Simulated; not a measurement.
# States layer by layer in O/Pb(111)

The density of states of O/Pb(111), projected onto the atoms of each layer (PBE, 5 × 5 k-points in the plane). Symbols along the top name the layers, the dashed line is the Fermi level. The brightest or darkest 1 % of values share one colour.

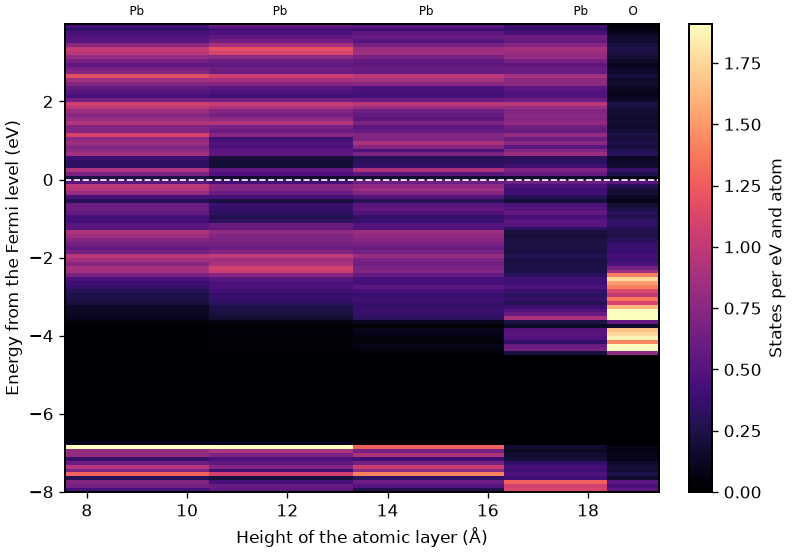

The filled O states in this window gather around −3.2 eV: 54 % of them lie within 0.75 eV of it. Within 1 eV of the Fermi level the Pb layer at 9.0 Å has the most states, 0.61 per eV and atom, and the O layer at 18.9 Å the fewest, 0.23. There is one O atom to 21.2 Å² of surface. O sits on the upper face alone, in hcp hollows; whether it would rather sit elsewhere isn't told here. The lower face is bare. Spin–orbit coupling is left out.

Unless a measurement is named, the values are calculated.

The run (relaxation of atoms and DOS, PBE, Pb8O, 18 atoms, k-mesh 5×5×1, cutoff 420 eV) took 4.7 min on 4 threads of Arm Neoverse V2, shared host.
